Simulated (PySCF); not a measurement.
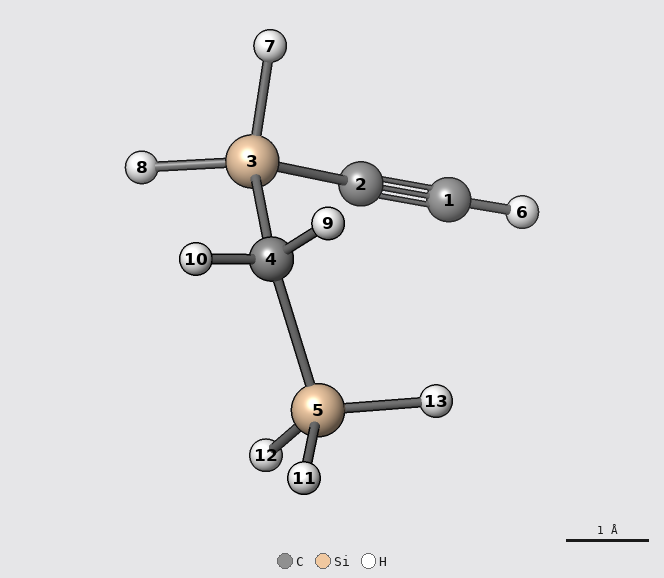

Geometry: a frame of a GFN2-xTB molecular-dynamics simulation, not a minimum.

Give the bond lengths.

| bond | length (Å) | order |
| --- | --- | --- |
| C1–C2 | 1.213 | triple |
| C1–H6 | 1.058 | single |
| C2–Si3 | 1.819 | single |
| Si3–C4 | 1.918 | single |
| Si3–H7 | 1.454 | single |
| Si3–H8 | 1.466 | single |
| C4–Si5 | 1.997 | single |
| C4–H9 | 1.045 | single |
| C4–H10 | 1.115 | single |
| Si5–H11 | 1.439 | single |
| Si5–H12 | 1.389 | single |
| Si5–H13 | 1.509 | single |

The PBE0/pcSseg-1 NMR shielding run behind this (13 atoms in its input) needed 40 s of wall time on one thread of Intel Xeon at 2.5 GHz, with a peak memory of 0.69 GiB. The host was shared, so the time is rough.
